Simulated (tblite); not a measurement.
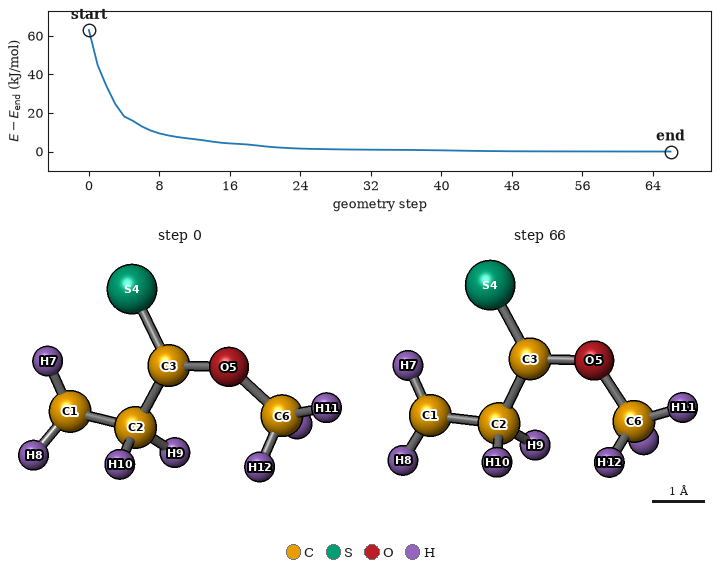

First and last geometry of a relaxation of C4H7OS (multiplicity 2), with the history of the run. The picture is a ball-and-stick view, seen at a tilt.

All numbers below come from GFN2-xTB geometry optimisation, gas phase (tblite 0.8.0). 

Question: Read the history and describe the run.

Answer: It converged. The largest move after the best rigid fit is that of an H atom, 0.40 Å. Largest moves by element: H 0.40 Å, S 0.34 Å, O 0.26 Å, C 0.21 Å. Some distances before and after: C–H 1.133 → 1.094 Å, C–H 1.111 → 1.071 Å, C–O 1.373 → 1.337 Å, C–S 1.662 → 1.628 Å. Bond angles that change, for instance: C–C–H 110.1° → 119.3°, O–C–H 113.3° → 105.4°, C–C–H 114.2° → 120.5°. Among other motions, groups turn about C–O by about 30°. The energy falls by 63.0 kJ/mol in 66 geometry steps. The run took 0.27 s on 1 thread of Arm Neoverse V2, with other jobs on the host.

```
step  E − E(0), kJ/mol
   0              0.00
   1            -18.29
   2            -29.17
   3            -38.42
   4            -44.79
   5            -47.14
   6            -49.99
   7            -52.11
   8            -53.62
   9            -54.68
  10            -55.48
  13            -57.20
  16            -58.83
  19            -59.85
  22            -61.08
  25            -61.64
  28            -61.89
  31            -62.04
  34            -62.14
  37            -62.24
  39            -62.36
  42            -62.56
  45            -62.76
  48            -62.89
  51            -62.95
  54            -62.97
  57            -62.98
  60            -63.01
  63            -63.02
  66            -63.03
```
